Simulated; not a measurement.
# Layer-resolved density of states of Si/Mg(0001)

The density of states of Si/Mg(0001), projected onto the atoms of each layer (PBE, 6 × 6 k-points in the plane). Symbols along the top name the layers, the dashed line is the Fermi level. The brightest or darkest 1 % of values share one colour.

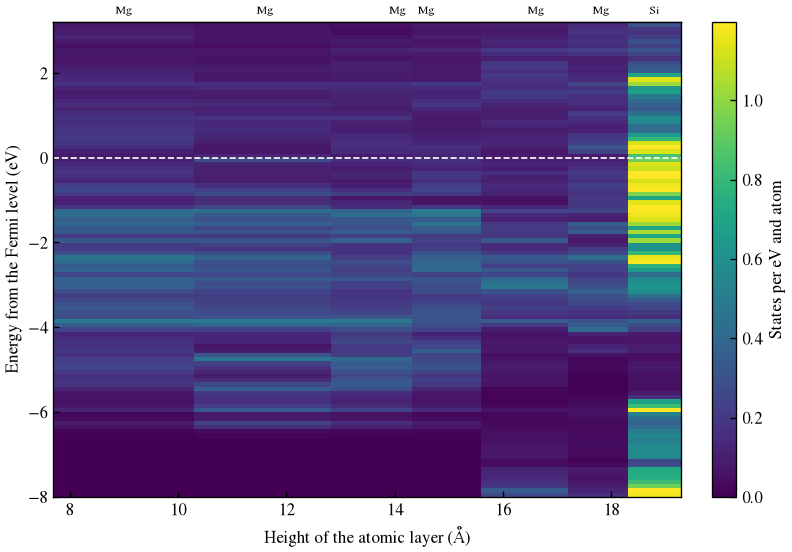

Within 1 eV of the Fermi level the Si layer at 18.8 Å has the most states, 0.97 per eV and atom, and the Mg layer at 16.6 Å the fewest, 0.11. There is one Si atom to 17.8 Å² of surface. Si sits on the upper face alone, in fcc hollows; whether it would rather sit elsewhere isn't told here. The lower face is bare. Only some of the empty bands were computed, so the map stops below the last of them and may lack states near its top.

Run time: 6.5 min on 4 threads of Arm Neoverse V1, shared host (relaxation of atoms and DOS, PBE, Mg8Si, 18 atoms, k-mesh 6×6×1, cutoff 420 eV).
